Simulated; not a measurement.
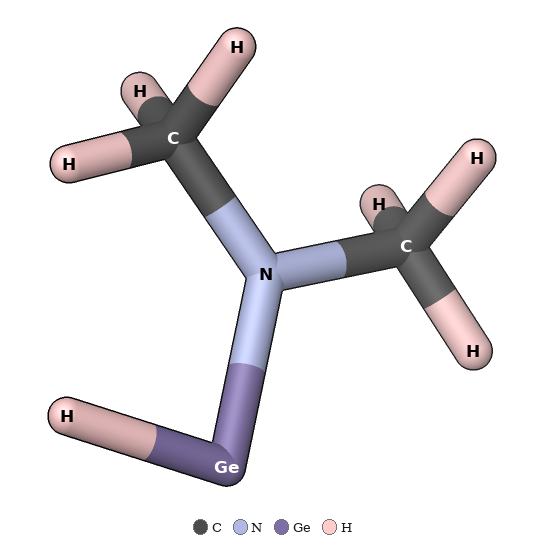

The structure as it stands in the input.

The calculation was set up as follows.

```yaml
crystal:
  periodic: [false, false, false]
  atoms:
    - {symbol: C, position_ang: [-0.346093, 1.300431, -0.339492]}
    - {symbol: N, position_ang: [-0.298354, -0.134641, -0.176277]}
    - {symbol: C, position_ang: [0.851545, -0.563699, 0.583445]}
    - {symbol: Ge, position_ang: [-1.607732, -1.175489, -0.901711]}
    - {symbol: H, position_ang: [0.547769, 1.669747, -0.858962]}
    - {symbol: H, position_ang: [-0.393201, 1.808021, 0.632819]}
    - {symbol: H, position_ang: [-1.223998, 1.589179, -0.920050]}
    - {symbol: H, position_ang: [0.849605, -1.646676, 0.691945]}
    - {symbol: H, position_ang: [0.852727, -0.109344, 1.583408]}
    - {symbol: H, position_ang: [1.784235, -0.260957, 0.088611]}
    - {symbol: H, position_ang: [-0.951003, -2.533572, -0.363035]}
basis:
  gaussian: {orbitals: def2-SVP}
hamiltonian: {xc: {name: revPBE}}
md: {timestep: 0.5 fs, n_steps: 50, ensemble: nvt_nose_hoover, temperature: 700, initial_velocities: maxwell_boltzmann, seed: 88}
```

It was started with:

```sh
dft run in.yaml --threads 4 --pin off --events-out ev --progress --plain --max-ram 10444MiB
```

Result (its end):

```
mean field -60180.07657609 eV, -2211.5770226503 hartree, gradient 1.8e-5 eV, S^2 0.000000; 1 other end points of the search recorded, 0 dependent functions left out
the calculation of the forces begins
reference -60180.07661780 eV, -2211.5770241832 hartree; 29, 29 occupied and 80, 80 virtual orbitals, 1245 factors
md step    50: t =    25.00 fs  T =   231.9 K  F+E_penalty+E_count = -60180.07657609 eV  E_kin = 0.269776 eV  conserved = -60179.81910754 eV  (31 SCF iters)
Total energy: -60180.07661780 eV, -2211.5770241832 hartree
Atom 0 at    -0.366194     1.356785    -0.332866 Å, force    -0.336081     0.112919     1.154055 eV/Å
Atom 1 at    -0.223276    -0.083133    -0.221720 Å, force    -0.408686    -1.249419    -0.102572 eV/Å
Atom 2 at     0.847766    -0.635785     0.576916 Å, force    -3.132216    -1.480802     2.958449 eV/Å
Atom 3 at    -1.612262    -1.180078    -0.896233 Å, force     0.579982    -0.191132     0.167994 eV/Å
Atom 4 at     0.441938     1.887535    -0.857661 Å, force     0.483479     0.041400    -0.067665 eV/Å
Atom 5 at    -0.646390     1.942760     0.624056 Å, force     0.635517    -0.814892    -0.592141 eV/Å
Atom 6 at    -1.247616     1.393414    -0.931883 Å, force    -1.233800     0.957004    -1.076705 eV/Å
Atom 7 at     0.701459    -1.771371     0.857429 Å, force     0.163988     1.862395    -0.772261 eV/Å
Atom 8 at     0.810134    -0.092940     1.551363 Å, force     0.283650    -0.105067     0.225899 eV/Å
Atom 9 at     1.788496    -0.490547     0.208280 Å, force     3.410009     0.501017    -1.636234 eV/Å
Atom 10 at    -0.814175    -2.550087    -0.361254 Å, force    -0.445842     0.366574    -0.258820 eV/Å
Dipole moment:     0.211990     0.246666     0.140090 e Å
```

The calculation finished and met its thresholds.

Timing: the run behind this (11 atoms in its input) took 23 s of wall time on 4 threads of AMD EPYC 9R45. The host was shared, and the program was a development build.
